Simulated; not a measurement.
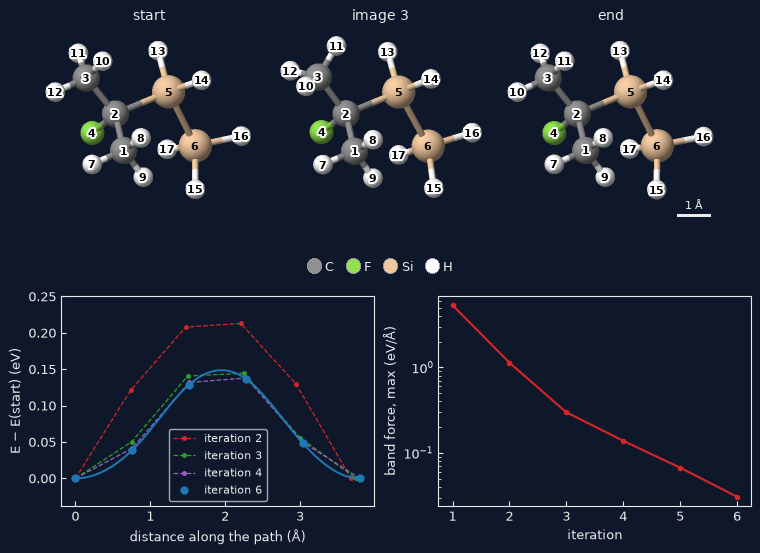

NEB run on C3H11FSi2. Images are numbered from 0 (start) to 5 (end). The plot follows the band through its iterations. Style: ball-and-stick. Shown from a free direction.

Computed with an electronic-structure code, RKS PBE-D4/6-31G*. Settings: 4 movable images; no climbing image; force threshold 0.05 eV/Å; iteration limit 60; starting path through a guess of the saddle point.

Question: Judge this run.

Answer: The run is converged, with reservations. The band converged in 6 iterations. The largest component of the band force went from 5.4 to 0.031 eV/Å. No image climbed, so unless symmetry puts the highest image on the saddle point, the true maximum along this path can be higher. The first iteration put the highest image at 1.057 eV. The barrier is about 0.137 eV in both directions, with image 3 at the top; the ends have the same energy.

The run took 65 s on 2 threads of Intel(R) Xeon(R) Platinum 8488C (Sapphire Rapids), on a shared host, peak memory 0.22 GiB.
